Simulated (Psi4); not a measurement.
# PBE0/cc-pVDZ run of PF5 (pentafluorophosphorane)

Aim: the vertical ionisation energy of PF5 (pentafluorophosphorane) at PBE0/cc-pVDZ, from 2 runs. The job is set up through a Python script.

The results are computed with Psi4 1.11.

11 further runs of the same task are left out: 9 that didn't finish, 2 set aside as unsound or not needed. Runs told in other sessions of the task aren't counted.

## Step 1: The system as given

PF5: 6 atoms, total charge 0, spin state singlet. As SMILES, `FP(F)(F)(F)F`. The coordinates come from a PBE0-D4/def2-TZVP relaxation.

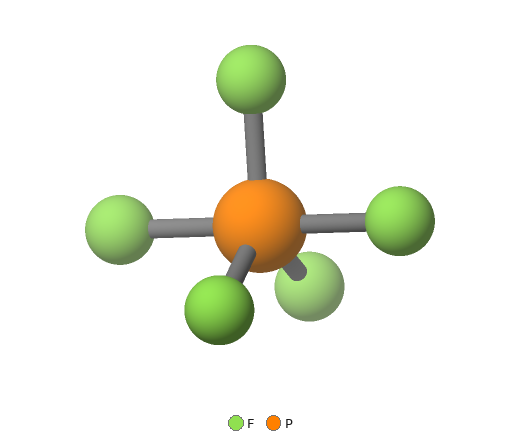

The structure, seen from a chosen angle (fluorine green, phosphorus orange).

## Step 2: Energy and forces at PBE0/cc-pVDZ

run.py reads:

```python
import psi4

psi4.set_memory('2200 MB')
psi4.set_num_threads(1)
psi4.set_output_file('psi4.out', False)

geom = psi4.geometry("""
0 1
F     -0.05618156    -2.24612847     1.85523862
P      0.00000000     0.00000000     0.00000000
F     -2.48289226     1.00393590    -1.14785744
F      0.29045091    -1.89550869    -2.28607728
F      2.53905492     1.24221147    -0.70740008
F     -0.29043201     1.89550869     2.28607728
units bohr
symmetry c1
""")

psi4.set_options({
    'basis': 'cc-pVDZ',
    'puream': True,
    'e_convergence': 1e-09,
    'd_convergence': 1e-08,
    'scf_type': 'pk',
    'dft_radial_points': 99,
    'dft_spherical_points': 590,
})

e_tot, wfn = psi4.gradient('pbe0', molecule=geom, return_wfn=True)
print('gradient / Eh bohr^-1')
print(e_tot.np.round(6))
print(f'energy = {wfn.energy():.10f} Eh')
for k, v in sorted(psi4.core.scalar_variables().items()):
    print(f'{k:45s} {v:18.10f}')
```

Started as:

```console
$ python run.py
```

psi4.out:

```text
Psi4 1.11 release

gradient() will perform analytic gradient computation.

   => Loading Basis Set <=

    Name: CC-PVDZ
    Role: ORBITAL
    Keyword: BASIS

         ---------------------------------------------------------
                                   SCF
                              RKS Reference
                        1 Threads,   2098 MiB Core
         ---------------------------------------------------------

  ==> Geometry <==

    Molecular point group: c1
    Full point group: C1

    Geometry (in Bohr), charge = 0, multiplicity = 1:

       Center              X                  Y                   Z               Mass
    ------------   -----------------  -----------------  -----------------  -----------------
         F           -0.056181560000    -2.246131320535     1.855241470535    18.998403162730
         P           -0.000000000000    -0.000002850535     0.000002850535    30.973761998420
         F           -2.482892260000     1.003933049465    -1.147854589465    18.998403162730
         F            0.290450910000    -1.895511540535    -2.286074429465    18.998403162730
         F            2.539054920000     1.242208619465    -0.707397229465    18.998403162730
         F           -0.290432010000     1.895505839465     2.286080130535    18.998403162730

  Running in c1 symmetry.

  Rotational constants: A =      0.12440  B =      0.10375  C =      0.10375 [cm^-1]
  Rotational constants: A =   3729.55712  B =   3110.27357  C =   3110.24630 [MHz]
  Nuclear repulsion =  407.732982572177264

  Charge       = 0
  Multiplicity = 1
  Electrons    = 60
  Nalpha       = 30
  Nbeta        = 30

  ==> Algorithm <==

  SCF Algorithm Type is PK.
  DIIS enabled.
  MOM disabled.
  Fractional occupation disabled.
  Guess Type is SAD.
  Energy threshold   = 1.00e-09
  Density threshold  = 1.00e-08
  Integral threshold = 1.00e-12

  ==> Primary Basis <==

  Basis Set: CC-PVDZ
    Blend: CC-PVDZ
    Number of shells: 38
    Number of basis functions: 88
    Number of Cartesian functions: 94
    Spherical Harmonics?: true
    Max angular momentum: 2

  ==> DFT Potential <==

   => LibXC <=

    Version 7.1.2

   => Composite Functional: PBE0 <=

    PBE0 Hyb-GGA Exchange-Correlation Functional

    Deriv               =              1
    GGA                 =           TRUE
    Meta                =          FALSE

    Exchange Hybrid     =           TRUE
    MP2 Hybrid          =          FALSE

   => Exchange Functionals <=

    0.7500   Perdew, Burke & Ernzerhof

   => Exact (HF) Exchange <=

    0.2500               HF

   => Correlation Functionals <=

    1.0000   Perdew, Burke & Ernzerhof

   => LibXC Density Thresholds  <==

    XC_HYB_GGA_XC_PBEH:  1.00E-15

   => Molecular Quadrature <=

    Radial Scheme          =       TREUTLER
    Pruning Scheme         =           NONE
    Nuclear Scheme         =       TREUTLER

    Blocking Scheme        =         OCTREE
    BS radius alpha        =              1
    Pruning alpha          =              1
    Radial Points          =             99
    Spherical Points       =            590
    Total Points           =         334111
    Total Blocks           =           2478
    Max Points             =            256
    Max Functions          =             88
    Weights Tolerance      =       1.00E-15

  ==> Integral Setup <==

  Using in-core PK algorithm.
   Calculation information:
      Number of atoms:                   6
      Number of AO shells:              38
      Number of primitives:            160
      Number of atomic orbitals:        94
      Number of basis functions:        88

      Integral cutoff                 1.00e-12
      Number of threads:                 1

  Performing in-core PK
  Using 15338972 doubles for integral storage.
  We computed 256090 shell quartets total.
  Whereas there are 274911 unique shell quartets.

  ==> DiskJK: Disk-Based J/K Matrices <==

    J tasked:                  Yes
    K tasked:                  Yes
    wK tasked:                  No
    Memory [MiB]:              898
    Schwarz Cutoff:          1E-12

  Cached 100.0% of DFT collocation blocks in 0.659 [GiB].

  Minimum eigenvalue in the overlap matrix is 2.7716773479E-02.
  Reciprocal condition number of the overlap matrix is 8.4645154830E-03.
    Using symmetric orthogonalization.

  ==> Pre-Iterations <==

  SCF Guess: Superposition of Atomic Densities via on-the-fly atomic UHF (no occupation information).

   -------------------------
    Irrep   Nso     Nmo
   -------------------------
     A         88      88
   -------------------------
    Total      88      88
   -------------------------

  ==> Iterations <==

                        Total Energy        Delta E     RMS |[F,P]|

   @RKS iter SAD:  -840.13527886313318   -8.40135e+02   0.00000e+00
   @RKS iter   1:  -839.94905848374833    1.86220e-01   7.45633e-03 DIIS/ADIIS
   @RKS iter   2:  -839.85858680737931    9.04717e-02   9.72276e-03 DIIS/ADIIS
   @RKS iter   3:  -840.08872430165184   -2.30137e-01   1.68968e-04 DIIS/ADIIS
   @RKS iter   4:  -840.08875523289623   -3.09312e-05   1.27092e-04 DIIS/ADIIS
   @RKS iter   5:  -840.08879210207556   -3.68692e-05   3.21584e-05 DIIS
   @RKS iter   6:  -840.08879476940103   -2.66733e-06   3.70517e-06 DIIS
   @RKS iter   7:  -840.08879479982159   -3.04206e-08   2.25008e-07 DIIS
   @RKS iter   8:  -840.08879480001110   -1.89516e-10   2.17914e-08 DIIS
   @RKS iter   9:  -840.08879480001303   -1.93268e-12   2.76571e-09 DIIS
  Energy and wave function converged.

  ==> Post-Iterations <==

   Electrons on quadrature grid:
      Ntotal   =   59.9999984176 ; deviation = -1.582e-06

    Orbital Energies [Eh]
    ---------------------

    Doubly Occupied:

       1A    -77.530611     2A    -24.852560     3A    -24.852545
       4A    -24.852543     5A    -24.806682     6A    -24.806662
       7A     -6.884926     8A     -5.023633     9A     -5.023633
      10A     -5.021022    11A     -1.380347    12A     -1.313845
      13A     -1.313840    14A     -1.274620    15A     -1.240307
      16A     -0.740707    17A     -0.636709    18A     -0.636708
      19A     -0.623176    20A     -0.557666    21A     -0.557664
      22A     -0.536336    23A     -0.536334    24A     -0.504686
      25A     -0.494382    26A     -0.473165    27A     -0.455636
      28A     -0.455635    29A     -0.432869    30A     -0.432868

    Virtual:

      31A      0.032305    32A      0.101912    33A      0.101916
      34A      0.229426    35A      0.331809    36A      0.377207
      37A      0.377208    38A      0.423103    39A      0.499903
      40A      0.499905    41A      0.728029    42A      0.728035
      43A      0.866024    44A      1.035714    45A      1.035716
      46A      1.137627    47A      1.137628    48A      1.157308
      49A      1.163798    50A      1.168565    51A      1.221191
      52A      1.221195    53A      1.272362    54A      1.386938
      55A      1.386942    56A      1.411165    57A      1.411166
      58A      1.546118    59A      2.088726    60A      2.192617
      61A      2.192627    62A      2.337944    63A      2.405692
      64A      3.440842    65A      3.477495    66A      3.477497
      67A      3.493865    68A      3.497055    69A      3.497057
      70A      3.497291    71A      3.497292    72A      3.506811
      73A      3.506812    74A      3.508220    75A      3.529884
      76A      3.541032    77A      3.541033    78A      3.542988
      79A      3.542989    80A      3.665692    81A      3.665697
      82A      3.780435    83A      3.832482    84A      3.832484
      85A      3.849283    86A      4.037716    87A      4.037722
      88A      4.204080

    Final Occupation by Irrep:
              A
    DOCC [    30 ]
    NA   [    30 ]
    NB   [    30 ]

  @RKS Final Energy:  -840.08879480001303

   => Energetics <=

    Nuclear Repulsion Energy =            407.7329825721772636
    One-Electron Energy =               -1978.6474845134412135
    Two-Electron Energy =                 787.8147222173867021
    DFT Exchange-Correlation Energy =     -56.9890150761357361
    Empirical Dispersion Energy =           0.0000000000000000
    VV10 Nonlocal Energy =                  0.0000000000000000
    Total Energy =                       -840.0887948000130336

Computation Completed

Properties will be evaluated at   0.000000,   0.000000,   0.000000 [a0]

Properties computed using the SCF density matrix

 Multipole Moments:

 ------------------------------------------------------------------------------------
     Multipole            Electronic (a.u.)      Nuclear  (a.u.)        Total (a.u.)
 ------------------------------------------------------------------------------------

 L = 1.  Multiply by 2.5417464519 to convert [e a0] to [Debye]
 Dipole X            :         -0.0000088           -0.0000000           -0.0000088
 Dipole Y            :         -0.0000125           -0.0000009           -0.0000135
 Dipole Z            :          0.0000117            0.0000009            0.0000126
 Magnitude           :                                                    0.0000205

 ------------------------------------------------------------------------------------

	total time  =         15 seconds =       0.25 minutes

         ------------------------------------------------------------
                                   SCF GRAD
         ------------------------------------------------------------

  ==> Geometry <==

    Molecular point group: c1
    Full point group: C1

    Geometry (in Bohr), charge = 0, multiplicity = 1:

       Center              X                  Y                   Z               Mass
    ------------   -----------------  -----------------  -----------------  -----------------
         F           -0.056181560000    -2.246131320535     1.855241470535    18.998403162730
         P           -0.000000000000    -0.000002850535     0.000002850535    30.973761998420
         F           -2.482892260000     1.003933049465    -1.147854589465    18.998403162730
         F            0.290450910000    -1.895511540535    -2.286074429465    18.998403162730
         F            2.539054920000     1.242208619465    -0.707397229465    18.998403162730
         F           -0.290432010000     1.895505839465     2.286080130535    18.998403162730

  Nuclear repulsion =  407.732982572177264

  ==> Basis Set <==

  Basis Set: CC-PVDZ
    Blend: CC-PVDZ
    Number of shells: 38
    Number of basis functions: 88
    Number of Cartesian functions: 94
    Spherical Harmonics?: true
    Max angular momentum: 2

  ==> DirectJKGrad: Integral-Direct SCF Gradients <==

    Gradient:                    1
    J tasked:                  Yes
    K tasked:                  Yes
    wK tasked:                  No
    Integrals threads:           1
    Schwarz Cutoff:          1E-12

  ==> DFT Potential <==

   => LibXC <=

    Version 7.1.2

   => Composite Functional: PBE0 <=

    PBE0 Hyb-GGA Exchange-Correlation Functional

    Deriv               =              1
    GGA                 =           TRUE
    Meta                =          FALSE

    Exchange Hybrid     =           TRUE
    MP2 Hybrid          =          FALSE

   => Exchange Functionals <=

    0.7500   Perdew, Burke & Ernzerhof

   => Exact (HF) Exchange <=

    0.2500               HF

   => Correlation Functionals <=

    1.0000   Perdew, Burke & Ernzerhof

   => LibXC Density Thresholds  <==

    XC_HYB_GGA_XC_PBEH:  1.00E-15

   => Molecular Quadrature <=

    Radial Scheme          =       TREUTLER
    Pruning Scheme         =           NONE
    Nuclear Scheme         =       TREUTLER

    Blocking Scheme        =         OCTREE
    BS radius alpha        =              1
    Pruning alpha          =              1
    Radial Points          =             99
    Spherical Points       =            590
    Total Points           =         334111
    Total Blocks           =           2478
    Max Points             =            256
    Max Functions          =             88
    Weights Tolerance      =       1.00E-15

  -Total Gradient:
     Atom            X                  Y                   Z
    ------   -----------------  -----------------  -----------------
       1        0.000740744034     0.030947697730    -0.025567012715
       2       -0.000003723267    -0.000005226879     0.000004723722
       3        0.034245863925    -0.013828164469     0.015817147033
       4       -0.003213706480     0.020960302848     0.025282233772
       5       -0.034991034389    -0.017118078937     0.009748232054
       6        0.003209955548    -0.020963278574    -0.025281246455

	total time  =         23 seconds =       0.38 minutes
```

The script printed:

```text
gradient / Eh bohr^-1
[[ 7.4100e-04  3.0948e-02 -2.5567e-02]
 [-4.0000e-06 -5.0000e-06  5.0000e-06]
 [ 3.4246e-02 -1.3828e-02  1.5817e-02]
 [-3.2140e-03  2.0960e-02  2.5282e-02]
 [-3.4991e-02 -1.7118e-02  9.7480e-03]
 [ 3.2100e-03 -2.0963e-02 -2.5281e-02]]
energy = -840.0887948000 Eh
CURRENT ENERGY                                   -840.0887948000
CURRENT REFERENCE ENERGY                         -840.0887948000
DD SOLVATION ENERGY                                 0.0000000000
DFT FUNCTIONAL TOTAL ENERGY                      -840.0887948000
DFT TOTAL ENERGY                                 -840.0887948000
DFT VV10 ENERGY                                     0.0000000000
DFT XC ENERGY                                     -56.9890150761
GRID ELECTRONS ALPHA                               29.9999992088
GRID ELECTRONS BETA                                29.9999992088
GRID ELECTRONS TOTAL                               59.9999984176
NUCLEAR REPULSION ENERGY                          407.7329825722
ONE-ELECTRON ENERGY                             -1978.6474845134
PCM POLARIZATION ENERGY                             0.0000000000
PE ENERGY                                           0.0000000000
SCF ITERATION ENERGY                             -840.0887948000
SCF ITERATIONS                                      9.0000000000
SCF TOTAL ENERGY                                 -840.0887948000
TWO-ELECTRON ENERGY                               787.8147222174
XC GRID RADIAL POINTS                              99.0000000000
XC GRID SPHERICAL POINTS                          590.0000000000
XC GRID TOTAL POINTS                           334111.0000000000
```

Run time: 40 s. Hardware: 1 thread of Intel Xeon Platinum 8375C at 2.90GHz (Ice Lake), shared host; peak memory 1.1 GiB.

(Continued in part 2 of 2.)
